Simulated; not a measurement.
# Bands of 1T-MgCl₂ bilayer along high-symmetry lines in an electric field

1T-MgCl₂ bilayer, a = 3.623 Å in the plane. A PBE calculation by the program (a plane-wave cutoff of 420 eV and 18 × 18 × 1 k-points). The field stands at right angles to the layer. Each panel has its zero at its own valence-band top.

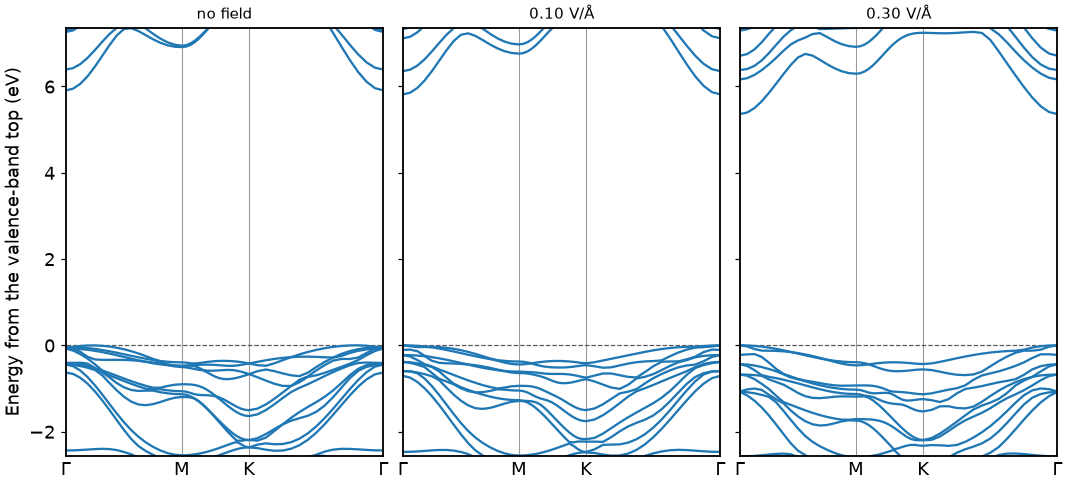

| field | gap on the path (eV) | smallest vertical gap (eV) | valence top | conduction bottom |
| --- | --- | --- | --- | --- |
| no field | 5.91 | 5.95 | between Γ and K (about 19 % of the way from Γ) | Γ |
| 0.10 V/Å | 5.82 | 5.82 | Γ | Γ |
| 0.30 V/Å | 5.36 | 5.36 | Γ | Γ |

The gap on this path is largest with no field, 5.91 eV, and smallest with 0.30 V/Å, 5.36 eV. Gaps from PBE tend to fall short of measured ones, often by a third or more.

Measured cost of the runs behind these results (PBE-D3(BJ), MgCl2, 6 atoms, k-mesh 18×18×1, cutoff 420 eV), all on 2 threads of Arm Neoverse N1, shared host:

| run | runs | wall time |
| --- | --- | --- |
| SCF, bands and DOS | 1 | 49 s |
| SCF and bands | 2 | 50 to 52 s each |
